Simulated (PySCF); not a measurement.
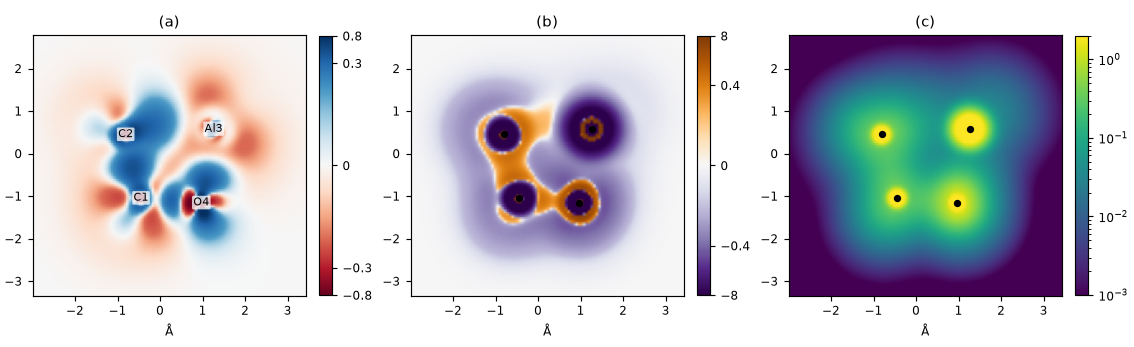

Figure. C2H6AlO, charge −1, SMILES `C1[CH2][AlH2-][O]1`. Three fields in the plane of C1, C2, Al3 and O4. (a): blue positive, red negative. (b): orange positive, purple negative.

Computed with PySCF, M06-2X/6-311+G**, geometry: GFN2-xTB. No frequency check shows the geometry to be a minimum.

The panels show, in some order, the electron density, negative Laplacian of the density (−∇²ρ) and deformation density. Which is which?

Answer. (a) is the deformation density: it has both signs, with gains where valence electrons gather and losses around them. (b) is the negative Laplacian of the density (−∇²ρ): shells alternate in sign around each nucleus and valence concentrations outline the bonding and non-bonding pairs. (c) is the electron density: it is positive everywhere and peaks at the nuclei.

Time and hardware: the PySCF run behind this (10 atoms in its input) needed 31 s on one thread of Arm Neoverse V1. The host was shared with other jobs.
